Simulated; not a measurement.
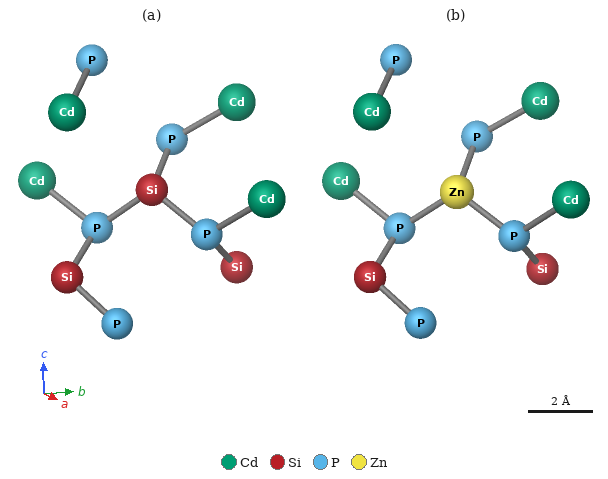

Left: perfect CdSiP$_{2}$. Right: the same region with one point defect, after relaxing the atoms in a supercell of 64 sites. Style: ball-and-stick. Shown: the atoms within 4.6 Å of one point, in a slice 3.4 Å thick across the line of sight, slightly off an axis.

Computed with DFT, PBEsol, PAW, plane waves. (plane-wave cutoff 420 eV; k-point mesh 1 × 1 × 1; mesh shifted by (0.25, 0.25, 0.25); collinear spin) Fermi-Dirac smearing of 0.01 eV. The axes drawn are those of the host's conventional cell.

> Which defect is it?

A silicon atom is replaced by zinc.

The charge state of the cell is 0.

> How does the lattice respond?

In the host the Si atom has 4 P at 2.25 Å; the Zn atom ends with 4 P at 2.28 to 2.41 Å. Of the host's atoms, a phosphorus atom moves furthest from its site, by 0.12 Å. The Zn atom itself moves 0.08 Å from where it was put. The cell ends without a net magnetic moment.

The PBEsol relaxation behind this (64 atoms in its input) needed 22 s on one NVIDIA H100 GPU, with 4 threads of AMD EPYC 7R13. The machine was shared, so the time is rough. The program was a development build.
